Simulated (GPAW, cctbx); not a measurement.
# Spherical atoms fitted to a bonded crystal: FeO

FeO, cubic, space group Fm3̄m (No. 225), with a = 4.322 Å. X-ray intensities were simulated from a density by PBE in GPAW (a 550 eV cutoff and 8 × 8 × 8 k-points), with known thermal motion and noise (60,000 counts for the strongest reflection, and 0.5 % on top), and then refined in cctbx with spherical atoms, as is usual. The goodness of fit tells how far the misfit exceeds the noise, for three ranges of the data; d is the spacing of the reflecting planes.

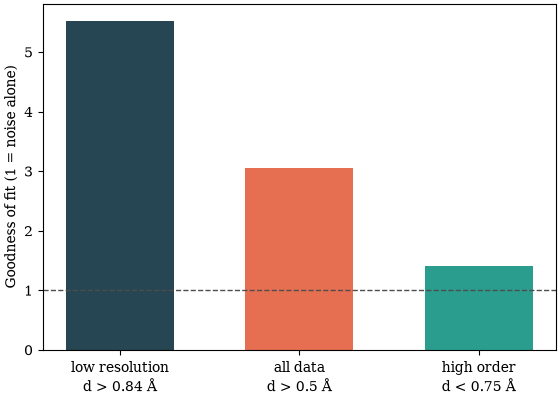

With the low-resolution data alone the goodness of fit is 5.5, with the high-order data 1.4. Electrons moved by bonding scatter mostly to low angles, and spherical atoms can't follow them there. In all three fits the displacement parameters stay within 5 % or three standard uncertainties of the true ones.

What the underlying runs cost (FeO), on shared hosts:

| program | run | level | atoms | k-mesh | cutoff | hardware | runs | wall time |
| --- | --- | --- | --- | --- | --- | --- | --- | --- |
| GPAW | SCF and density | PBE, spin-polarised | 2 | 8×8×8 | 550 eV | 4 MPI ranks of Arm Neoverse V1 | 1 | 8.2 s |
| cctbx | simulated reflections | – | – | – | – | 1 thread of Arm Neoverse V1 | 1 | 0.25 s |
| cctbx | refinement | – | – | – | – | 1 thread of Arm Neoverse V1 | 3 | 0.32 to 0.34 s each |

Each time is that of one step. Some steps read the files of earlier runs, which need not all be listed here.
